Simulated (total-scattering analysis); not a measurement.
# Liquid Mo: a peak for each shell of neighbours

400 atoms of liquid Mo at 3740 K were simulated by classical molecular dynamics, SNAP potential (Zuo et al., J. Phys. Chem. A 124, 731 (2020)). The density is 9.00 g/cm³. All curves are averages over 8.4 ps. How it was made: 400 atoms placed at random at 9.37 g/cm³, melted at 3910 K for 8 ps, cooled at 200 K/ps.

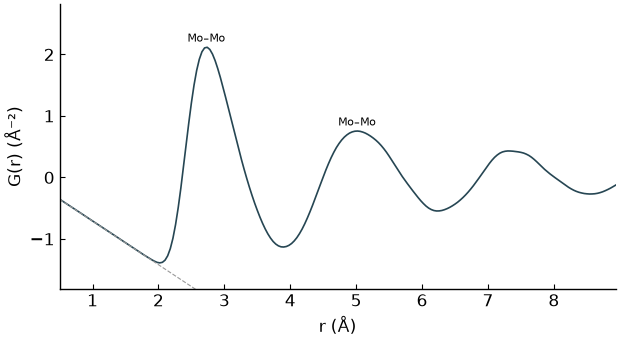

The first peak marks the nearest neighbours, whose g(r) is highest at 2.72 Å; up to the first minimum of g(r), at 3.86 Å, there are 13.0 of them. g(r) is still 0.6 there, so the count depends on where the shell is taken to end. Further peaks are lower, because the order fades with distance. The dashed line is −4πρ₀r, with 0.0565 atoms per Å³; G(r) runs along it at small r, where there are no pairs. The curve includes the broadening of a measurement up to Q = 18 Å⁻¹ with a Lorch window.

Cost of the run (LAMMPS, dynamics of 33684 steps in all, Mo, 400 atoms): 11 min of wall time on 1 thread of Arm Neoverse V2, shared host.
